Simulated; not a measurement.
# Atomic motion in the optical modes of SnO₂

SnO₂ (space group P3̄m1, No. 164). Drawn are two of the zone-centre modes. The arrows give direction and relative size of each atom's displacement. Modes computed with LDA by linear response.

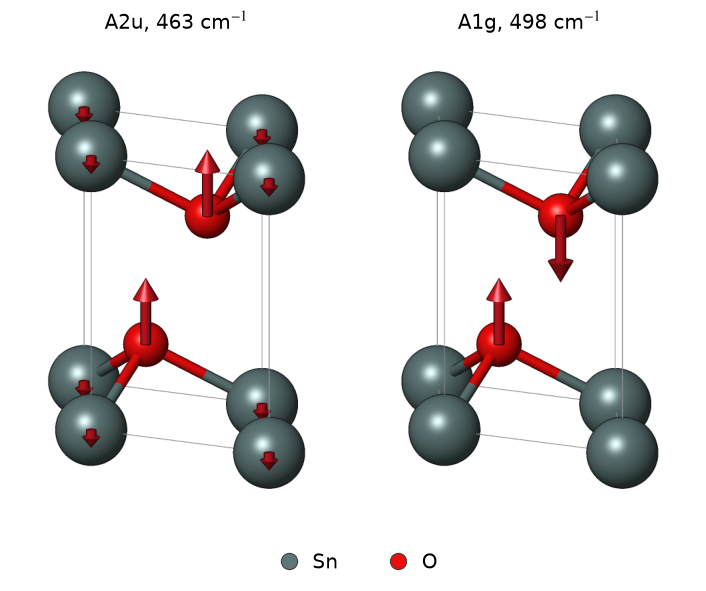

The A2u mode at 463 cm⁻¹: O has 79 % of the kinetic energy. It absorbs infrared light. The A1g mode at 498 cm⁻¹: only O atoms move. It absorbs no infrared light. For polar vibrations these are the transverse frequencies; the longitudinal partner, which the crystal's own electric field lifts, lies higher.

The structure was drawn up for calculations; no measured crystal of this kind stands behind it.

The run (DFPT phonons, LDA, SnO2, 3 atoms, k-mesh 9×9×6, cutoff 1142.9 eV) took 87 s on 4 threads of Arm Neoverse V1, shared host.
